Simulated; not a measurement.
# Run report: BSiNH₈O, molecular dynamics (part 1 of 5)

BSiNH₈O, computed with RHF/6-31G*.

It belongs to a series of runs on one base structure; here: dynamics from the highest image of the converged band.

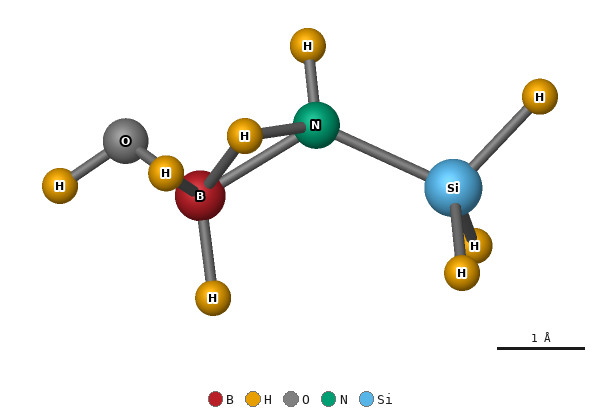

*The structure as given in the input (ball-and-stick view, seen on its broad side).*

The input:
```yaml
crystal:
  periodic: [false, false, false]
  atoms:
    - { symbol: B, position_ang: [-0.191408, 0.302996, 0.206745] }
    - { symbol: H, position_ang: [-0.373638, -0.525308, 1.354562] }
    - { symbol: H, position_ang: [0.891978, -0.034743, -0.175131] }
    - { symbol: O, position_ang: [-1.318271, 0.246008, -0.603276] }
    - { symbol: H, position_ang: [-1.294391, -0.475651, -1.213364] }
    - { symbol: "N", position_ang: [-0.179426, 1.627281, 1.0817] }
    - { symbol: H, position_ang: [-1.077606, 2.074136, 1.055149] }
    - { symbol: Si, position_ang: [1.223656, 2.659409, 1.261214] }
    - { symbol: H, position_ang: [2.302824, 1.871926, 1.878831] }
    - { symbol: H, position_ang: [1.691796, 3.182558, -0.03554] }
    - { symbol: H, position_ang: [0.863271, 3.78935, 2.136929] }
    - { symbol: H, position_ang: [-0.315186, 0.460539, 1.642178] }
basis:
  gaussian: { orbitals: "6-31G*" }
hamiltonian:
  xc: hf
md:
  timestep: 0.5
  n_steps: 200
  ensemble: nve
  temperature: 300.0
  initial_velocities: maxwell_boltzmann
  seed: 8735
```

Run as:
```bash
dft run input.yaml --threads 1 --pin off --max-ram 2048MiB --backend cpu --events-out ev --progress --plain --runs-dir out
```

Log:
```
Engine: dft, aarch64-unknown-linux-gnu
Functional definition: HF
  exchange = exact_x
  correlation = 0
910 factors; integrals over basis functions are off by at most 5.2e-4 eV
mean field evaluation 1: about -12174.5448 eV, gradient 3.9e1 eV
mean field evaluation 2: about -12174.6191 eV, gradient 3.9e1 eV
mean field evaluation 4: about -12177.9605 eV, gradient 3.3e0 eV
mean field evaluation 8: about -12178.0012 eV, gradient 1.2e-1 eV
mean field -12178.00127552 eV, -447.5332923296 hartree, gradient 1.3e-5 eV, S^2 0.000000; 0 other end points of the search recorded, 0 dependent functions left out
the calculation of the forces begins
reference -12178.00127552 eV, -447.5332923296 hartree; 21, 21 occupied and 59, 59 virtual orbitals, 910 factors
md step     0: t =     0.00 fs  T =   300.0 K  F+E_penalty+E_count = -12178.00127552 eV  E_kin = 0.387780 eV  conserved = -12177.61349552 eV  (33 SCF iters)
these checks for a lower state are left out or cut short: starts, cluster_reference, orbital_swaps, neighbouring_geometries, increment
910 factors; integrals over basis functions are off by at most 5.2e-4 eV
mean field evaluation 16: about -12177.9916 eV, gradient 2.4e-4 eV
mean field -12177.99164624 eV, -447.5329384603 hartree, gradient 1.1e-5 eV, S^2 0.000000; 0 other end points of the search recorded, 0 dependent functions left out
the calculation of the forces begins
reference -12177.99164624 eV, -447.5329384603 hartree; 21, 21 occupied and 59, 59 virtual orbitals, 910 factors
md step     1: t =     0.50 fs  T =   292.7 K  F+E_penalty+E_count = -12177.99164624 eV  E_kin = 0.378339 eV  conserved = -12177.61330710 eV  (33 SCF iters)
[... from here on the SCF iterations and repeated set-up lines of each step are left out, up to the last step ...]
md step     2: t =     1.00 fs  T =   273.4 K  F+E_penalty+E_count = -12177.96617414 eV  E_kin = 0.353389 eV  conserved = -12177.61278513 eV  (32 SCF iters)
md step     3: t =     1.50 fs  T =   248.4 K  F+E_penalty+E_count = -12177.93313371 eV  E_kin = 0.321019 eV  conserved = -12177.61211454 eV  (32 SCF iters)
md step     4: t =     2.00 fs  T =   225.6 K  F+E_penalty+E_count = -12177.90315286 eV  E_kin = 0.291651 eV  conserved = -12177.61150175 eV  (32 SCF iters)
md step     5: t =     2.50 fs  T =   212.6 K  F+E_penalty+E_count = -12177.88596518 eV  E_kin = 0.274859 eV  conserved = -12177.61110629 eV  (32 SCF iters)
md step     6: t =     3.00 fs  T =   214.3 K  F+E_penalty+E_count = -12177.88793987 eV  E_kin = 0.276955 eV  conserved = -12177.61098532 eV  (32 SCF iters)
md step     7: t =     3.50 fs  T =   232.2 K  F+E_penalty+E_count = -12177.91123991 eV  E_kin = 0.300163 eV  conserved = -12177.61107727 eV  (31 SCF iters)
md step     8: t =     4.00 fs  T =   265.8 K  F+E_penalty+E_count = -12177.95485915 eV  E_kin = 0.343622 eV  conserved = -12177.61123696 eV  (31 SCF iters)
md step     9: t =     4.50 fs  T =   313.8 K  F+E_penalty+E_count = -12178.01693541 eV  E_kin = 0.405604 eV  conserved = -12177.61133118 eV  (31 SCF iters)
md step    10: t =     5.00 fs  T =   375.6 K  F+E_penalty+E_count = -12178.09684332 eV  E_kin = 0.485481 eV  conserved = -12177.61136266 eV  (31 SCF iters)
md step    11: t =     5.50 fs  T =   451.6 K  F+E_penalty+E_count = -12178.19520829 eV  E_kin = 0.583677 eV  conserved = -12177.61153125 eV  (31 SCF iters)
md step    12: t =     6.00 fs  T =   540.7 K  F+E_penalty+E_count = -12178.31102361 eV  E_kin = 0.698920 eV  conserved = -12177.61210407 eV  (31 SCF iters)
md step    13: t =     6.50 fs  T =   638.1 K  F+E_penalty+E_count = -12178.43785774 eV  E_kin = 0.824772 eV  conserved = -12177.61308601 eV  (31 SCF iters)
md step    14: t =     7.00 fs  T =   734.8 K  F+E_penalty+E_count = -12178.56381112 eV  E_kin = 0.949837 eV  conserved = -12177.61397409 eV  (31 SCF iters)
md step    15: t =     7.50 fs  T =   823.4 K  F+E_penalty+E_count = -12178.67834487 eV  E_kin = 1.064278 eV  conserved = -12177.61406667 eV  (30 SCF iters)
md step    16: t =     8.00 fs  T =   903.6 K  F+E_penalty+E_count = -12178.78136199 eV  E_kin = 1.168004 eV  conserved = -12177.61335784 eV  (31 SCF iters)
md step    17: t =     8.50 fs  T =   982.3 K  F+E_penalty+E_count = -12178.88266081 eV  E_kin = 1.269695 eV  conserved = -12177.61296534 eV  (31 SCF iters)
md step    18: t =     9.00 fs  T =  1062.4 K  F+E_penalty+E_count = -12178.98719816 eV  E_kin = 1.373280 eV  conserved = -12177.61391767 eV  (31 SCF iters)
md step    19: t =     9.50 fs  T =  1134.7 K  F+E_penalty+E_count = -12179.08235252 eV  E_kin = 1.466684 eV  conserved = -12177.61566883 eV  (31 SCF iters)
md step    20: t =    10.00 fs  T =  1182.7 K  F+E_penalty+E_count = -12179.14548091 eV  E_kin = 1.528717 eV  conserved = -12177.61676430 eV  (31 SCF iters)
md step    21: t =    10.50 fs  T =  1196.5 K  F+E_penalty+E_count = -12179.16315025 eV  E_kin = 1.546601 eV  conserved = -12177.61654916 eV  (33 SCF iters)
md step    22: t =    11.00 fs  T =  1179.5 K  F+E_penalty+E_count = -12179.14010157 eV  E_kin = 1.524608 eV  conserved = -12177.61549371 eV  (31 SCF iters)
md step    23: t =    11.50 fs  T =  1143.9 K  F+E_penalty+E_count = -12179.09295234 eV  E_kin = 1.478572 eV  conserved = -12177.61438058 eV  (31 SCF iters)
md step    24: t =    12.00 fs  T =  1102.8 K  F+E_penalty+E_count = -12179.03917313 eV  E_kin = 1.425522 eV  conserved = -12177.61365131 eV  (31 SCF iters)
md step    25: t =    12.50 fs  T =  1065.5 K  F+E_penalty+E_count = -12178.99063224 eV  E_kin = 1.377327 eV  conserved = -12177.61330474 eV  (31 SCF iters)
md step    26: t =    13.00 fs  T =  1036.9 K  F+E_penalty+E_count = -12178.95344566 eV  E_kin = 1.340317 eV  conserved = -12177.61312897 eV  (29 SCF iters)
md step    27: t =    13.50 fs  T =  1019.6 K  F+E_penalty+E_count = -12178.93088441 eV  E_kin = 1.317898 eV  conserved = -12177.61298644 eV  (29 SCF iters)
md step    28: t =    14.00 fs  T =  1015.3 K  F+E_penalty+E_count = -12178.92527271 eV  E_kin = 1.312345 eV  conserved = -12177.61292779 eV  (30 SCF iters)
md step    29: t =    14.50 fs  T =  1024.4 K  F+E_penalty+E_count = -12178.93723230 eV  E_kin = 1.324138 eV  conserved = -12177.61309418 eV  (30 SCF iters)
md step    30: t =    15.00 fs  T =  1044.5 K  F+E_penalty+E_count = -12178.96366351 eV  E_kin = 1.350093 eV  conserved = -12177.61357061 eV  (29 SCF iters)
md step    31: t =    15.50 fs  T =  1069.3 K  F+E_penalty+E_count = -12178.99657333 eV  E_kin = 1.382214 eV  conserved = -12177.61435980 eV  (30 SCF iters)
md step    32: t =    16.00 fs  T =  1089.2 K  F+E_penalty+E_count = -12179.02329156 eV  E_kin = 1.407893 eV  conserved = -12177.61539849 eV  (29 SCF iters)
md step    33: t =    16.50 fs  T =  1092.1 K  F+E_penalty+E_count = -12179.02807548 eV  E_kin = 1.411668 eV  conserved = -12177.61640719 eV  (30 SCF iters)
md step    34: t =    17.00 fs  T =  1068.1 K  F+E_penalty+E_count = -12178.99724115 eV  E_kin = 1.380624 eV  conserved = -12177.61661707 eV  (31 SCF iters)
md step    35: t =    17.50 fs  T =  1018.2 K  F+E_penalty+E_count = -12178.93103665 eV  E_kin = 1.316090 eV  conserved = -12177.61494652 eV  (31 SCF iters)
md step    36: t =    18.00 fs  T =   964.5 K  F+E_penalty+E_count = -12178.85810048 eV  E_kin = 1.246714 eV  conserved = -12177.61138654 eV  (31 SCF iters)
md step    37: t =    18.50 fs  T =   946.8 K  F+E_penalty+E_count = -12178.83232948 eV  E_kin = 1.223811 eV  conserved = -12177.60851859 eV  (31 SCF iters)
md step    38: t =    19.00 fs  T =   994.0 K  F+E_penalty+E_count = -12178.89444211 eV  E_kin = 1.284885 eV  conserved = -12177.60955673 eV  (31 SCF iters)
md step    39: t =    19.50 fs  T =  1094.1 K  F+E_penalty+E_count = -12179.02816633 eV  E_kin = 1.414206 eV  conserved = -12177.61396078 eV  (31 SCF iters)
md step    40: t =    20.00 fs  T =  1199.2 K  F+E_penalty+E_count = -12179.16810815 eV  E_kin = 1.550081 eV  conserved = -12177.61802726 eV  (31 SCF iters)
md step    41: t =    20.50 fs  T =  1262.6 K  F+E_penalty+E_count = -12179.25150611 eV  E_kin = 1.632071 eV  conserved = -12177.61943560 eV  (31 SCF iters)
md step    42: t =    21.00 fs  T =  1265.0 K  F+E_penalty+E_count = -12179.25370138 eV  E_kin = 1.635167 eV  conserved = -12177.61853481 eV  (30 SCF iters)
md step    43: t =    21.50 fs  T =  1214.1 K  F+E_penalty+E_count = -12179.18592896 eV  E_kin = 1.569284 eV  conserved = -12177.61664501 eV  (32 SCF iters)
md step    44: t =    22.00 fs  T =  1130.9 K  F+E_penalty+E_count = -12179.07661157 eV  E_kin = 1.461847 eV  conserved = -12177.61476458 eV  (31 SCF iters)
md step    45: t =    22.50 fs  T =  1038.5 K  F+E_penalty+E_count = -12178.95572281 eV  E_kin = 1.342416 eV  conserved = -12177.61330655 eV  (31 SCF iters)
md step    46: t =    23.00 fs  T =   955.7 K  F+E_penalty+E_count = -12178.84756159 eV  E_kin = 1.235300 eV  conserved = -12177.61226129 eV  (32 SCF iters)
md step    47: t =    23.50 fs  T =   896.3 K  F+E_penalty+E_count = -12178.77000883 eV  E_kin = 1.158508 eV  conserved = -12177.61150034 eV  (32 SCF iters)
md step    48: t =    24.00 fs  T =   870.1 K  F+E_penalty+E_count = -12178.73582130 eV  E_kin = 1.124754 eV  conserved = -12177.61106771 eV  (32 SCF iters)
md step    49: t =    24.50 fs  T =   882.3 K  F+E_penalty+E_count = -12178.75169895 eV  E_kin = 1.140442 eV  conserved = -12177.61125717 eV  (32 SCF iters)
md step    50: t =    25.00 fs  T =   929.6 K  F+E_penalty+E_count = -12178.81399594 eV  E_kin = 1.201592 eV  conserved = -12177.61240440 eV  (32 SCF iters)
md step    51: t =    25.50 fs  T =   997.6 K  F+E_penalty+E_count = -12178.90407182 eV  E_kin = 1.289525 eV  conserved = -12177.61454642 eV  (32 SCF iters)
md step    52: t =    26.00 fs  T =  1060.8 K  F+E_penalty+E_count = -12178.98831051 eV  E_kin = 1.371175 eV  conserved = -12177.61713554 eV  (31 SCF iters)
md step    53: t =    26.50 fs  T =  1089.3 K  F+E_penalty+E_count = -12179.02702354 eV  E_kin = 1.408079 eV  conserved = -12177.61894475 eV  (31 SCF iters)
md step    54: t =    27.00 fs  T =  1063.5 K  F+E_penalty+E_count = -12178.99312918 eV  E_kin = 1.374627 eV  conserved = -12177.61850252 eV  (31 SCF iters)
md step    55: t =    27.50 fs  T =   988.4 K  F+E_penalty+E_count = -12178.89306138 eV  E_kin = 1.277546 eV  conserved = -12177.61551528 eV  (31 SCF iters)
md step    56: t =    28.00 fs  T =   895.2 K  F+E_penalty+E_count = -12178.76935682 eV  E_kin = 1.157164 eV  conserved = -12177.61219315 eV  (30 SCF iters)
md step    57: t =    28.50 fs  T =   818.2 K  F+E_penalty+E_count = -12178.66902926 eV  E_kin = 1.057584 eV  conserved = -12177.61144572 eV  (30 SCF iters)
md step    58: t =    29.00 fs  T =   766.5 K  F+E_penalty+E_count = -12178.60392338 eV  E_kin = 0.990764 eV  conserved = -12177.61315987 eV  (30 SCF iters)
md step    59: t =    29.50 fs  T =   724.4 K  F+E_penalty+E_count = -12178.55109460 eV  E_kin = 0.936354 eV  conserved = -12177.61474096 eV  (30 SCF iters)
md step    60: t =    30.00 fs  T =   675.0 K  F+E_penalty+E_count = -12178.48721488 eV  E_kin = 0.872452 eV  conserved = -12177.61476252 eV  (31 SCF iters)
md step    61: t =    30.50 fs  T =   615.9 K  F+E_penalty+E_count = -12178.40992412 eV  E_kin = 0.796157 eV  conserved = -12177.61376752 eV  (31 SCF iters)
md step    62: t =    31.00 fs  T =   556.7 K  F+E_penalty+E_count = -12178.33226372 eV  E_kin = 0.719568 eV  conserved = -12177.61269585 eV  (33 SCF iters)
md step    63: t =    31.50 fs  T =   508.8 K  F+E_penalty+E_count = -12178.26966963 eV  E_kin = 0.657723 eV  conserved = -12177.61194653 eV  (33 SCF iters)
md step    64: t =    32.00 fs  T =   481.2 K  F+E_penalty+E_count = -12178.23353076 eV  E_kin = 0.622020 eV  conserved = -12177.61151121 eV  (34 SCF iters)
md step    65: t =    32.50 fs  T =   479.1 K  F+E_penalty+E_count = -12178.23062168 eV  E_kin = 0.619275 eV  conserved = -12177.61134685 eV  (33 SCF iters)
md step    66: t =    33.00 fs  T =   504.3 K  F+E_penalty+E_count = -12178.26337590 eV  E_kin = 0.651840 eV  conserved = -12177.61153557 eV  (33 SCF iters)
md step    67: t =    33.50 fs  T =   554.2 K  F+E_penalty+E_count = -12178.32856337 eV  E_kin = 0.716319 eV  conserved = -12177.61224452 eV  (33 SCF iters)
md step    68: t =    34.00 fs  T =   619.9 K  F+E_penalty+E_count = -12178.41490715 eV  E_kin = 0.801311 eV  conserved = -12177.61359650 eV  (33 SCF iters)
md step    69: t =    34.50 fs  T =   685.6 K  F+E_penalty+E_count = -12178.50168977 eV  E_kin = 0.886216 eV  conserved = -12177.61547341 eV  (33 SCF iters)
md step    70: t =    35.00 fs  T =   730.4 K  F+E_penalty+E_count = -12178.56140040 eV  E_kin = 0.944147 eV  conserved = -12177.61725361 eV  (32 SCF iters)
md step    71: t =    35.50 fs  T =   736.8 K  F+E_penalty+E_count = -12178.57009555 eV  E_kin = 0.952418 eV  conserved = -12177.61767745 eV  (32 SCF iters)
md step    72: t =    36.00 fs  T =   704.6 K  F+E_penalty+E_count = -12178.52625772 eV  E_kin = 0.910758 eV  conserved = -12177.61549950 eV  (32 SCF iters)
md step    73: t =    36.50 fs  T =   661.8 K  F+E_penalty+E_count = -12178.46686946 eV  E_kin = 0.855507 eV  conserved = -12177.61136221 eV  (31 SCF iters)
md step    74: t =    37.00 fs  T =   654.5 K  F+E_penalty+E_count = -12178.45465860 eV  E_kin = 0.845954 eV  conserved = -12177.60870489 eV  (31 SCF iters)
md step    75: t =    37.50 fs  T =   710.4 K  F+E_penalty+E_count = -12178.52852471 eV  E_kin = 0.918233 eV  conserved = -12177.61029209 eV  (31 SCF iters)
md step    76: t =    38.00 fs  T =   813.6 K  F+E_penalty+E_count = -12178.66605615 eV  E_kin = 1.051636 eV  conserved = -12177.61442027 eV  (31 SCF iters)
md step    77: t =    38.50 fs  T =   919.8 K  F+E_penalty+E_count = -12178.80644133 eV  E_kin = 1.188896 eV  conserved = -12177.61754541 eV  (31 SCF iters)
md step    78: t =    39.00 fs  T =   991.8 K  F+E_penalty+E_count = -12178.90031024 eV  E_kin = 1.281940 eV  conserved = -12177.61837007 eV  (32 SCF iters)
md step    79: t =    39.50 fs  T =  1016.3 K  F+E_penalty+E_count = -12178.93129756 eV  E_kin = 1.313680 eV  conserved = -12177.61761762 eV  (32 SCF iters)
md step    80: t =    40.00 fs  T =   999.4 K  F+E_penalty+E_count = -12178.90810082 eV  E_kin = 1.291879 eV  conserved = -12177.61622209 eV  (32 SCF iters)
md step    81: t =    40.50 fs  T =   956.5 K  F+E_penalty+E_count = -12178.85104557 eV  E_kin = 1.236353 eV  conserved = -12177.61469307 eV  (32 SCF iters)
md step    82: t =    41.00 fs  T =   905.5 K  F+E_penalty+E_count = -12178.78373850 eV  E_kin = 1.170445 eV  conserved = -12177.61329327 eV  (32 SCF iters)
md step    83: t =    41.50 fs  T =   863.5 K  F+E_penalty+E_count = -12178.72834644 eV  E_kin = 1.116110 eV  conserved = -12177.61223616 eV  (32 SCF iters)
md step    84: t =    42.00 fs  T =   843.3 K  F+E_penalty+E_count = -12178.70179970 eV  E_kin = 1.090065 eV  conserved = -12177.61173499 eV  (32 SCF iters)
md step    85: t =    42.50 fs  T =   851.1 K  F+E_penalty+E_count = -12178.71217590 eV  E_kin = 1.100195 eV  conserved = -12177.61198092 eV  (32 SCF iters)
md step    86: t =    43.00 fs  T =   883.9 K  F+E_penalty+E_count = -12178.75566001 eV  E_kin = 1.142575 eV  conserved = -12177.61308514 eV  (34 SCF iters)
md step    87: t =    43.50 fs  T =   928.5 K  F+E_penalty+E_count = -12178.81514008 eV  E_kin = 1.200206 eV  conserved = -12177.61493437 eV  (32 SCF iters)
md step    88: t =    44.00 fs  T =   963.8 K  F+E_penalty+E_count = -12178.86273115 eV  E_kin = 1.245797 eV  conserved = -12177.61693446 eV  (32 SCF iters)
md step    89: t =    44.50 fs  T =   968.6 K  F+E_penalty+E_count = -12178.86982672 eV  E_kin = 1.251987 eV  conserved = -12177.61783980 eV  (31 SCF iters)
md step    90: t =    45.00 fs  T =   935.9 K  F+E_penalty+E_count = -12178.82608760 eV  E_kin = 1.209763 eV  conserved = -12177.61632501 eV  (30 SCF iters)
md step    91: t =    45.50 fs  T =   885.4 K  F+E_penalty+E_count = -12178.75725597 eV  E_kin = 1.144471 eV  conserved = -12177.61278520 eV  (32 SCF iters)
md step    92: t =    46.00 fs  T =   855.7 K  F+E_penalty+E_count = -12178.71640847 eV  E_kin = 1.106057 eV  conserved = -12177.61035149 eV  (32 SCF iters)
md step    93: t =    46.50 fs  T =   871.7 K  F+E_penalty+E_count = -12178.73846198 eV  E_kin = 1.126723 eV  conserved = -12177.61173921 eV  (32 SCF iters)
md step    94: t =    47.00 fs  T =   918.6 K  F+E_penalty+E_count = -12178.80281468 eV  E_kin = 1.187367 eV  conserved = -12177.61544719 eV  (32 SCF iters)
md step    95: t =    47.50 fs  T =   955.9 K  F+E_penalty+E_count = -12178.85358936 eV  E_kin = 1.235591 eV  conserved = -12177.61799793 eV  (32 SCF iters)
md step    96: t =    48.00 fs  T =   952.4 K  F+E_penalty+E_count = -12178.84909717 eV  E_kin = 1.231072 eV  conserved = -12177.61802567 eV  (32 SCF iters)
md step    97: t =    48.50 fs  T =   904.0 K  F+E_penalty+E_count = -12178.78476508 eV  E_kin = 1.168456 eV  conserved = -12177.61630895 eV  (32 SCF iters)
md step    98: t =    49.00 fs  T =   828.0 K  F+E_penalty+E_count = -12178.68430561 eV  E_kin = 1.070287 eV  conserved = -12177.61401850 eV  (32 SCF iters)
md step    99: t =    49.50 fs  T =   750.7 K  F+E_penalty+E_count = -12178.58230009 eV  E_kin = 0.970333 eV  conserved = -12177.61196689 eV  (32 SCF iters)
md step   100: t =    50.00 fs  T =   696.4 K  F+E_penalty+E_count = -12178.51082579 eV  E_kin = 0.900203 eV  conserved = -12177.61062303 eV  (32 SCF iters)
md step   101: t =    50.50 fs  T =   681.7 K  F+E_penalty+E_count = -12178.49139005 eV  E_kin = 0.881221 eV  conserved = -12177.61016887 eV  (32 SCF iters)
md step   102: t =    51.00 fs  T =   712.5 K  F+E_penalty+E_count = -12178.53155627 eV  E_kin = 0.921022 eV  conserved = -12177.61053464 eV  (32 SCF iters)
md step   103: t =    51.50 fs  T =   784.5 K  F+E_penalty+E_count = -12178.62560684 eV  E_kin = 1.014085 eV  conserved = -12177.61152220 eV  (32 SCF iters)
md step   104: t =    52.00 fs  T =   885.4 K  F+E_penalty+E_count = -12178.75744775 eV  E_kin = 1.144502 eV  conserved = -12177.61294559 eV  (32 SCF iters)
md step   105: t =    52.50 fs  T =   997.3 K  F+E_penalty+E_count = -12178.90375840 eV  E_kin = 1.289107 eV  conserved = -12177.61465163 eV  (32 SCF iters)
md step   106: t =    53.00 fs  T =  1099.1 K  F+E_penalty+E_count = -12179.03707167 eV  E_kin = 1.420693 eV  conserved = -12177.61637906 eV  (32 SCF iters)
md step   107: t =    53.50 fs  T =  1170.7 K  F+E_penalty+E_count = -12179.13073695 eV  E_kin = 1.513197 eV  conserved = -12177.61754009 eV  (32 SCF iters)
md step   108: t =    54.00 fs  T =  1200.2 K  F+E_penalty+E_count = -12179.16854524 eV  E_kin = 1.551332 eV  conserved = -12177.61721346 eV  (33 SCF iters)
md step   109: t =    54.50 fs  T =  1193.9 K  F+E_penalty+E_count = -12179.15807162 eV  E_kin = 1.543193 eV  conserved = -12177.61487827 eV  (32 SCF iters)
md step   110: t =    55.00 fs  T =  1179.4 K  F+E_penalty+E_count = -12179.13624027 eV  E_kin = 1.524477 eV  conserved = -12177.61176282 eV  (32 SCF iters)
md step   111: t =    55.50 fs  T =  1190.6 K  F+E_penalty+E_count = -12179.14957015 eV  E_kin = 1.538962 eV  conserved = -12177.61060851 eV  (32 SCF iters)
md step   112: t =    56.00 fs  T =  1240.1 K  F+E_penalty+E_count = -12179.21546346 eV  E_kin = 1.602895 eV  conserved = -12177.61256799 eV  (32 SCF iters)
md step   113: t =    56.50 fs  T =  1308.1 K  F+E_penalty+E_count = -12179.30644800 eV  E_kin = 1.690808 eV  conserved = -12177.61563979 eV  (32 SCF iters)
md step   114: t =    57.00 fs  T =  1361.6 K  F+E_penalty+E_count = -12179.37739305 eV  E_kin = 1.760005 eV  conserved = -12177.61738819 eV  (32 SCF iters)
```

The run behind this (12 atoms in its input) needed 4 min on one thread of Arm Neoverse V2, with a peak memory of 0.14 GiB. The host was shared with other jobs. The program was a development build.
